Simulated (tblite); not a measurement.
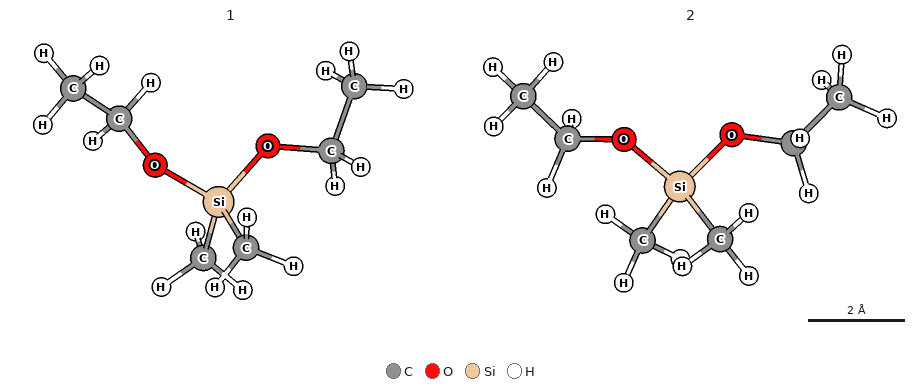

Two geometries of C6H16O2Si, drawn at one scale. One is the start of a relaxation, the other its converged end. Style: ball-and-stick. Shown at a tilt.

These are results of GFN2-xTB geometry optimisation, gas phase in tblite 0.8.0, not measurements. 

Question: Which one is relaxed?

Answer: Structure 1 is the relaxed one. An H atom moves most after the best rigid fit: 1.34 Å. By element the largest moves are H 1.34 Å, O 0.59 Å, C 0.58 Å, Si 0.36 Å. Near-neighbour distances that change, for instance: O–Si 1.730 → 1.620 Å, O–Si 1.719 → 1.636 Å, C–O 1.351 → 1.403 Å, C–H 1.138 → 1.087 Å. Bond angles that change, for instance: Si–O–C 110.5° → 129.2°, C–O–Si 115.3° → 129.4°, H–C–H 113.2° → 107.4°. Among other motions, groups turn about O–Si by about 50°, O–Si by about 50°, C–C by about 40°. After 174 geometry steps the energy has fallen by 27.1 kcal/mol.

The GFN2-xTB geometry optimisation behind this (25 atoms in its input) took 2.1 s of wall time on one thread of Intel Xeon Platinum 8375C, with a peak memory of 0.18 GiB. The host was shared with other jobs.
